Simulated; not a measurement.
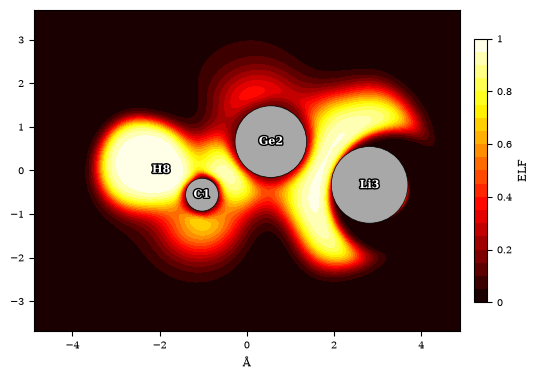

CH₅GeLi (SMILES [Li][GeH2][CH3]). Electron localisation function on the plane of atoms Ge2, C1 and H8. Grey discs cover the atomic cores.

Geometry: PBE0-D3(BJ)/def2-SVP.

Method: isolated molecule in a Gaussian basis; Kohn-Sham density functional theory, functional PBE0.

```yaml
atoms:
  - { symbol: C, position_ang: [-0.2126, 1.7761, -0.8561] }
  - { symbol: Ge, position_ang: [-1.2103, 0.0731, -0.5708] }
  - { symbol: Li, position_ang: [-3.2970, 0.1279, 0.7568] }
  - { symbol: H, position_ang: [-1.3761, -0.4863, -2.0256] }
  - { symbol: H, position_ang: [-0.1077, -0.8930, -0.0161] }
  - { symbol: H, position_ang: [0.0903, 2.2103, 0.1089] }
  - { symbol: H, position_ang: [-0.8466, 2.5103, -1.3764] }
  - { symbol: H, position_ang: [0.6917, 1.6097, -1.4601] }
```

> Interpret the plot.

- The plane passes through C, Ge, Li and H nuclei.
- C–Ge (1.99 Å): the ELF peaks at about 0.90 in the valence shell of C, 0.7 Å from its nucleus, and is about 0.70 at the midpoint.
- Li–Ge (2.47 Å): the ELF peaks at about 0.95 in the valence shell of Ge, 1.3 Å from its nucleus, and is about 0.95 at the midpoint.
- C–H (1.10 Å): the ELF climbs to about 1 towards the hydrogen, as it does in any bond to H; a covalent bond by its length.

Time and hardware: the run behind this (8 atoms in its input) took 6.3 s on one thread of Arm Neoverse V1. Launch command: `dft run input.yaml --threads 1 --pin off --max-ram 2610MiB --events-out events.jsonl --progress --plain --runs-dir runs`. The host was shared with other jobs. The program was a development build.
